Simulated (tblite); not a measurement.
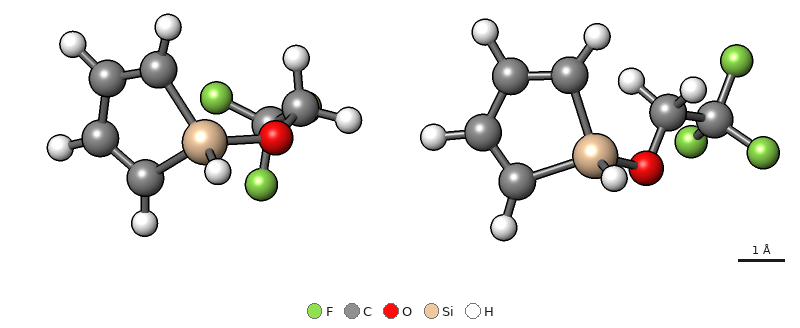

Two geometries of C6H7F3OSi, drawn at one scale. One is the start of a relaxation, the other its converged end. Style: ball-and-stick. Shown at a tilt.

Theory: GFN2-xTB geometry optimisation, gas phase (tblite). 

Q: Which of the two is the end point?

A: The left one is the relaxed one. The atom that moves furthest after the best rigid fit is an F atom (2.39 Å). By element the largest moves are F 2.39 Å, H 1.72 Å, O 1.38 Å, C 1.00 Å, Si 0.48 Å. Among the contacts that change: C–F 1.403 → 1.344 Å, C–F 1.392 → 1.334 Å, C–C 1.408 → 1.461 Å, C–H 1.125 → 1.081 Å. Among the angles between lasting bonds that change: C–O–Si 109.1° → 130.4°, O–Si–H 114.2° → 96.5°, C–Si–H 110.5° → 119.1°. Groups turn about C–O by about 120°, O–Si by about 55°. Over 260 geometry steps the energy falls by 0.895 eV.

Timing: the GFN2-xTB geometry optimisation behind this (18 atoms in its input) took 2 s of wall time on one thread of Arm Neoverse V2, with a peak memory of 0.18 GiB. The host was shared, so the time is rough.
